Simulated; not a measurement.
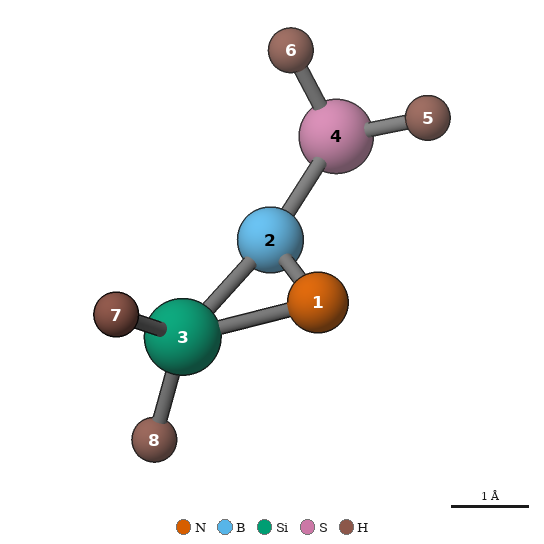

Orthographic view with a scale bar. The computed structure is the end point of a PBE-D4/def2-SVP optimisation. No frequency run is at hand to confirm it as a minimum.

Reconstruct the coordinates (Å) as seen: x to the right, y up, z towards the viewer, origin at the mean of the atomic positions.

```xyz
8
BH4NSSi
N    0.73  -0.78   0.66
B    0.11   0.03  -0.22
Si  -1.03  -1.23   0.58
S    0.97   1.38  -1.32
H    2.16   1.62  -0.65
H    0.37   2.50  -0.81
H   -1.90  -0.94   1.77
H   -1.40  -2.57   0.00
```

Run time: the run behind this (8 atoms in its input) took 29 s of wall time on 2 threads of Arm Neoverse V2. The host was shared, so the time is rough. The program was a development build.
